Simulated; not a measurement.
# CH7NSi (built from SMILES C=N.[SiH4]): search for a transition state

Is there a first-order saddle for this insertion into a bond, which should form Si1–N6, H2–C7 and break Si1–H2, and which two structures does it connect?

Method: PBE0-D4, def2-SVP first, then def2-TZVP; program: unnamed code, Gaussian basis.

114 further runs of the same task are left out: 114 set aside as unsound or not needed.

## 1. Starting geometry

The guess: 10 atoms, charge 0, spin multiplicity 1.

Atoms are counted from 1 here; the program's logs count them from 0.

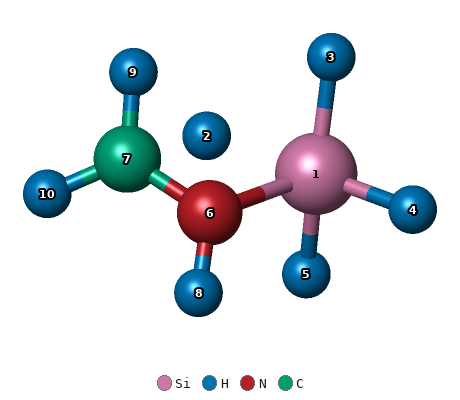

As it starts; silicon pink, hydrogen blue, nitrogen red, carbon teal; atoms are numbered from 1 in the order of the file.

Coordinates:

```mol
CH7NSi
  3D, bonds by distance, orders not assigned

 10  8  0  0  0  0  0  0  0  0999 V2000
   -0.2295   -1.0744   -0.3425 Si  0  0
   -0.2981    0.2617   -1.4931 H   0  0
    1.1048   -1.3532   -0.8979 H   0  0
   -0.2501   -2.2478    0.6002 H   0  0
   -1.6900   -0.8650   -0.3579 H   0  0
    0.0830    0.2536    0.9125 N   0  0
    0.4729    1.2329    0.1632 C   0  0
   -0.6732    0.4512    1.5490 H   0  0
    1.3674    1.0917   -0.4155 H   0  0
    0.1128    2.2493    0.2819 H   0  0
  1  3  8  0
  1  4  8  0
  1  5  8  0
  1  6  8  0
  6  7  8  0
  6  8  8  0
  7  9  8  0
  7 10  8  0
M  END
```

Distances that are to change: Si1–N6 1.85 Å, H2–C7 2.07 Å, Si1–H2 1.76 Å.

## 2. Constrained relaxation of the guess

The input, hold/in.yaml:

```yaml
crystal:
  periodic: [false, false, false]
  atoms:
    - {symbol: Si, position_ang: [-0.229500, -1.074400, -0.342500]}
    - {symbol: H, position_ang: [-0.298100, 0.261700, -1.493100]}
    - {symbol: H, position_ang: [1.104800, -1.353200, -0.897900]}
    - {symbol: H, position_ang: [-0.250100, -2.247800, 0.600200]}
    - {symbol: H, position_ang: [-1.690000, -0.865000, -0.357900]}
    - {symbol: N, position_ang: [0.083000, 0.253600, 0.912500]}
    - {symbol: C, position_ang: [0.472900, 1.232900, 0.163200]}
    - {symbol: H, position_ang: [-0.673200, 0.451200, 1.549000]}
    - {symbol: H, position_ang: [1.367400, 1.091700, -0.415500]}
    - {symbol: H, position_ang: [0.112800, 2.249300, 0.281900]}
basis:
  gaussian: {orbitals: def2-SVP}
hamiltonian: {xc: pbe0, dispersion: d4}
relax: {f_tol: 0.04, max_steps: 150, escape_saddle: false, constraints: [{distance: [0, 5]}, {distance: [1, 6]}, {distance: [0, 1]}]}
```

Run with:

```
> dft run in.yaml --threads 2 --pin off --events-out ev --progress --plain --max-ram 4352MiB
```

Further steps of the session: A starting Hessian; Saddle search in the small basis; Saddle search in triple zeta; Vibrations at the point found; Relaxing after a step of 0.30 Å one way along the mode; Relaxing after a step of 0.30 Å the other way along the mode.

**Question.** What will these runs give? Wanted: imaginary mode; barrier from the start side; barrier from the end side; energy of the step; pairs that change; zero-point energy at the saddle.

The runs gave:

| quantity | value |
| --- | --- |
| imaginary mode | 926i cm⁻¹ |
| barrier from the start side | 182.0 kJ/mol |
| barrier from the end side | 346.8 kJ/mol |
| energy of the step | -164.8 kJ/mol |
| pairs that change | Si1–N6 formed, H2–C7 formed, Si1–H2 broken |
| zero-point energy at the saddle | 1.970 eV |

What this shows: One imaginary mode, 926i cm⁻¹, makes this a first-order saddle. It joins the planned start and end. At PBE0-D4/def2-TZVP the electronic barrier is 182.0 kJ/mol, about 73 kT at 298 K, and the step runs 164.8 kJ/mol downhill. A step off the saddle overshot and began above it in energy, so the link to its end is likely but not proven. The ends are the nearest minima, not always the lowest complexes.

Cost: 122 of the runs behind this (inputs of 5 to 10 atoms) took 0.1 to 92 s of wall time each (median 1.8 s), on 2 threads of Arm Neoverse V2. Among them: PBE0-D4/def2-SVP (5 runs, 10 atoms), 0.75 to 51 s each; PBE0-D4/def2-TZVPP (5 runs, 5 to 10 atoms), 0.4 to 2.5 s each; PBE0-D4/def2-TZVP relaxation (2 runs, 5 atoms), 1.8 to 3.1 s each; PBE0-D4/def2-TZVP (2 runs, 10 atoms), 38 to 57 s each; PBE0-D4/def2-TZVP vibrational analysis (5 runs, 5 to 10 atoms), 4.2 to 92 s each. The times give a sense of scale, and aren't a controlled comparison. The hosts were shared, so the times are rough. The program was a development build.
